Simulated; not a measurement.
# HF/3-21G run of C5H8O (Methyl cyclopropyl ketone)

What is the electronic atomisation energy of C5H8O (Methyl cyclopropyl ketone) at HF/3-21G? 

Program for the calculation: unnamed code.

34 further runs of the same task are left out: 34 set aside as unsound or not needed. Runs told in other sessions of the task aren't counted.

### Step 1. The structure to begin with

C5H8O: 14 atoms, total charge 0, spin state singlet. As SMILES, `CC(=O)C1CC1`. The coordinates come from a PBE0-D4/def2-TZVP relaxation. This is one conformer, not always the lowest.

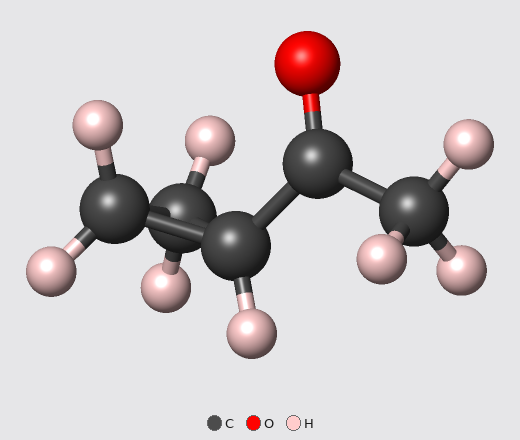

The structure, seen from a chosen angle (carbon dark grey, oxygen red, hydrogen pink).

### Step 2. The energy at HF/3-21G

File job.yaml:

```yaml
crystal:
  periodic: [false, false, false]
  atoms:
    - {symbol: C, position_ang: [0.348090, -0.218680, 2.121730]}
    - {symbol: C, position_ang: [-0.044790, -0.612660, 0.725410]}
    - {symbol: O, position_ang: [-0.435710, -1.726020, 0.458330]}
    - {symbol: C, position_ang: [0.073060, 0.441780, -0.312770]}
    - {symbol: C, position_ang: [0.451760, -0.003860, -1.705710]}
    - {symbol: C, position_ang: [-0.938930, 0.418870, -1.434190]}
    - {symbol: H, position_ang: [0.224220, -1.060430, 2.800250]}
    - {symbol: H, position_ang: [-0.263720, 0.624050, 2.457040]}
    - {symbol: H, position_ang: [1.388110, 0.120650, 2.134190]}
    - {symbol: H, position_ang: [0.431610, 1.409280, 0.017080]}
    - {symbol: H, position_ang: [1.098600, 0.653830, -2.271830]}
    - {symbol: H, position_ang: [0.635580, -1.064970, -1.817890]}
    - {symbol: H, position_ang: [-1.689640, -0.358180, -1.363860]}
    - {symbol: H, position_ang: [-1.278270, 1.376320, -1.807790]}
basis:
  gaussian: {orbitals: 3-21G.json}
hamiltonian: {xc: hf}
accuracy: high
output: {orbitals: {seedname: orbitals}}
```

The basis set 3-21G is read from a file made from the Basis Set Exchange's data (not shown).

Command:

```console
dft run job.yaml --threads 1 --pin off --max-ram 3480MiB --events-out events.jsonl --progress --plain --runs-dir runs
```

The log of the run:

```text
Warning: RAYON_NUM_THREADS=1 ignored (pool sized by the plan → 1); use --threads N
Functional definition: HF
  name "HF"
  exchange = exact_x
  correlation = 0
1729 factors; integrals over basis functions are off by at most 1.2e-8 eV
mean field evaluation 1: about -7270.2468 eV, gradient 3.8e1 eV
mean field evaluation 2: about -7270.7713 eV, gradient 3.8e1 eV
mean field evaluation 4: about -7274.2054 eV, gradient 4.2e0 eV
mean field evaluation 8: about -7274.2850 eV, gradient 1.6e-1 eV
mean field evaluation 16: about -7274.2851 eV, gradient 2.6e-8 eV
mean field -7274.28513154 eV, -267.3250478966 hartree, gradient 2.6e-8 eV, S^2 0.000000; 0 other end points of the search recorded, 0 dependent functions left out
reference -7274.28513154 eV, -267.3250478966 hartree; 23, 23 occupied and 47, 47 virtual orbitals, 1729 factors
Total energy: -7274.28513154 eV, -267.3250478966 hartree
```

It took 0.72 s on 1 thread of AMD EPYC 9R45 (Zen 5), shared host; peak memory 0.2 GiB.

### Step 3. The C atom

File molecule.yaml:

```yaml
crystal:
  periodic: [false, false, false]
  atoms:
    - {symbol: C, position_ang: [0.000000, 0.000000, 0.000000]}
basis:
  gaussian:
    orbitals: 3-21G.json
magnetization:
  spin_polarized: true
  initial_magnetization: 2
hamiltonian:
  xc: hf
accuracy: high
```

The basis set 3-21G is read from a file made from the Basis Set Exchange's data (not shown).

Run the same way, it converges to -37.48107 Eh (log not shown).

### Step 4. The H atom, same level

File input.yaml:

```yaml
crystal:
  periodic: [false, false, false]
  atoms:
    - {symbol: H, position_ang: [0.000000, 0.000000, 0.000000]}
basis:
  gaussian:
    orbitals: 3-21G.json
magnetization:
  spin_polarized: true
  initial_magnetization: 1
hamiltonian:
  xc: hf
accuracy: high
```

The basis set 3-21G is read from a file made from the Basis Set Exchange's data (not shown).

Command:

```console
dft run input.yaml --threads 1 --pin off --max-ram 3480MiB --events-out events.jsonl --progress --plain --runs-dir runs
```

The log of the run:

```text
Warning: RAYON_NUM_THREADS=1 ignored (pool sized by the plan → 1); use --threads N
Functional definition: HF
  name "HF"
  exchange = exact_x
  correlation = 0
3 factors; integrals over basis functions are off by at most 5.6e-10 eV
mean field evaluation 1: about -13.4868 eV, gradient 1.3e0 eV
mean field evaluation 2: about -13.4868 eV, gradient 1.3e0 eV
mean field evaluation 4: about -13.5023 eV, gradient 2.1e-5 eV
mean field evaluation 8: about -13.5023 eV, gradient 1.0e-12 eV
mean field -13.50225274 eV, -0.4961986360 hartree, gradient 4.5e-8 eV, S^2 0.750000; 0 other end points of the search recorded, 0 dependent functions left out
reference -13.50225274 eV, -0.4961986360 hartree; 1, 0 occupied and 1, 2 virtual orbitals, 3 factors
Total energy: -13.50225274 eV, -0.4961986360 hartree
```

Wall time 0.02 s (1 thread of AMD EPYC 9R45 (Zen 5), shared host).

### Step 5. The O atom

File run.yaml:

```yaml
crystal:
  periodic: [false, false, false]
  atoms:
    - {symbol: O, position_ang: [0.000000, 0.000000, 0.000000]}
basis:
  gaussian: {orbitals: 3-21G.json}
accuracy: high
magnetization: {spin_polarized: true, initial_magnetization: 2}
hamiltonian: {xc: hf}
```

The basis set 3-21G is read from a file made from the Basis Set Exchange's data (not shown).

Command:

```console
dft run run.yaml --threads 1 --pin off --max-ram 3480MiB --events-out events.jsonl --progress --plain --runs-dir runs
```

The log of the run:

```text
Warning: RAYON_NUM_THREADS=1 ignored (pool sized by the plan → 1); use --threads N
Functional definition: HF
  name "HF"
  exchange = exact_x
  correlation = 0
42 factors; integrals over basis functions are off by at most 2.9e-9 eV
mean field evaluation 1: about -2024.2447 eV, gradient 5.2e0 eV
mean field evaluation 2: about -2024.2456 eV, gradient 5.2e0 eV
mean field evaluation 4: about -2024.3533 eV, gradient 4.5e-1 eV
mean field evaluation 8: about -2024.3545 eV, gradient 8.4e-7 eV
mean field evaluation 16: about -2024.3543 eV, gradient 2.2e-1 eV
mean field -2024.35454065 eV, -74.3936572123 hartree, gradient 1.5e-8 eV, S^2 2.001100; 0 other end points of the search recorded, 0 dependent functions left out
reference -2024.35454065 eV, -74.3936572123 hartree; 5, 3 occupied and 4, 6 virtual orbitals, 42 factors
Total energy: -2024.35454065 eV, -74.3936572123 hartree
```

Run time: 0.04 s. Hardware: 1 thread of AMD EPYC 9R45 (Zen 5), shared host.

### Step 6. What came out

At HF/3-21G:

| quantity | value |
| --- | --- |
| molecule: total energy | -267.32505 Eh |
| molecule: HOMO energy | -10.80 eV |
| molecule: LUMO energy | 4.48 eV |
| molecule: HOMO–LUMO gap | 15.28 eV |
| C atom: total energy | -37.48107 Eh |
| C atom: ⟨S²⟩ | 2.001 |
| H atom: total energy | -0.49620 Eh |
| H atom: ⟨S²⟩ | 0.750 |
| O atom: total energy | -74.39366 Eh |
| O atom: ⟨S²⟩ | 2.001 |
| electronic atomisation energy | 42.353 eV |

**Reading.** Taking the molecule apart into free atoms costs 42.35 eV (4086 kJ/mol), before zero-point energy and without spin-orbit coupling. Hartree–Fock lacks the correlation of the bonding pairs, which as a rule makes this value much too low; in minimal bases other errors can mask that. The basis has no polarisation functions, which makes bonds too weak.
